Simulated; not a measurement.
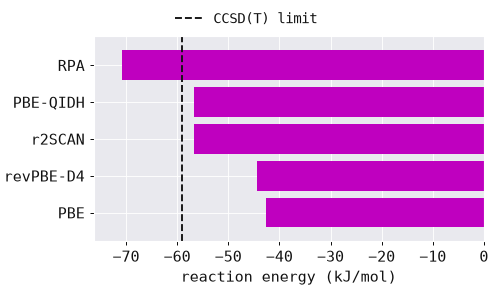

Electronic reaction energy of SiHIClF (F[SiH](Cl)I) + GeH₄O ([OH][GeH3]) → GeSiH₄OClF (F[SiH](Cl)[O][GeH3]) + HI (I) (SMILES in brackets) at several levels (functionals in def2-TZVPP unless a basis is named), isolated molecules at PBE0-D4 triple-zeta geometries, minima by their frequencies, no zero-point or thermal terms. The line is frozen-core CCSD(T) at the basis limit (MP2 extrapolated from triple and quadruple zeta, plus CCSD(T) less MP2 in a smaller set). RPA and PBE-QIDH hold a correlation term that converges slowly with the basis, so part of the distance to the limit is basis error. No dispersion term is added to PBE-QIDH, r2SCAN and PBE. Core potentials past Kr. The limit lies 9.6 kJ/mol from CCSD(T)/def2-TZVPP, so the line itself is uncertain by a part of that.

Q: What range do the values span, the line included?

A: From −70.7 kJ/mol (RPA) to −42.7 kJ/mol (PBE).

Q: Which level comes closest to the line (CCSD(T) limit), and which misses most?

A: Closest PBE-QIDH (−56.7 kJ/mol) and r2SCAN (−56.6 kJ/mol), against −59.1 kJ/mol; farthest PBE (−42.7 kJ/mol).

Note: no scalar relativity up to krypton; outer-core shells are correlated without core-valence functions, which makes the correlated values less sure; spin-orbit coupling is left out, and with I it can shift these values; one conformer of each flexible molecule.
